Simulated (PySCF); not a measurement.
**SF (charge −1): density, localisation and related maps**

```xyz
2

S     0.0000    0.0000   -0.6489
F     0.0000    0.0000    1.0921
```

All numbers below come from PBE0/aug-cc-pVDZ(-PP), non-relativistic Hamiltonian with scalar-relativistic core potentials where named, at a bond length of 1.741 Å (PySCF 2.14.0).

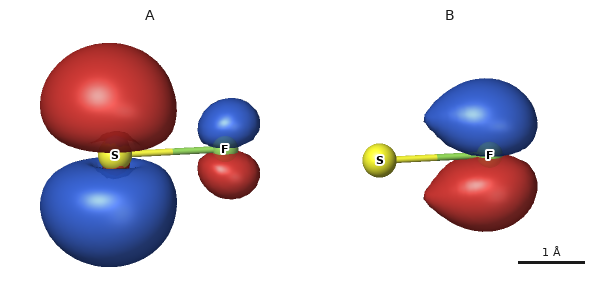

Figure 1. Two frontier orbitals, each drawn at the value that holds 80 % of its norm (red and blue are the two phases), in no order; of a degenerate pair one member is drawn.

> Name the orbitals and rank them from lowest to highest energy.

Orbital B: π, occupied, −5.69 eV; mainly on F (90 %).
Orbital A: π, occupied, −0.09 eV; mainly on S (95 %).

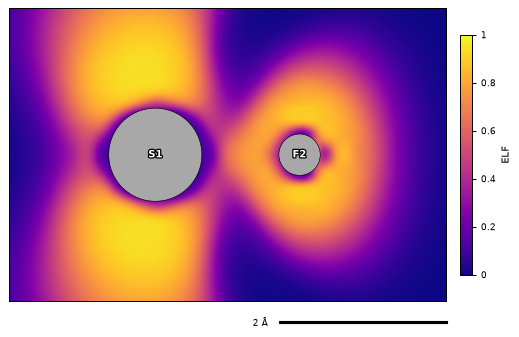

Figure 2. ELF on a plane that holds the molecular axis. Grey discs cover the atomic cores.

> What do the fields say about this system?

Atoms in the plane: S and F.
S–F (1.74 Å): the ELF peaks at about 0.80 in the valence shell of F, 0.5 Å from its nucleus, and is about 0.60 at the midpoint.
The ELF also peaks beside S1 and F2, away from the bonds: lone-pair regions.
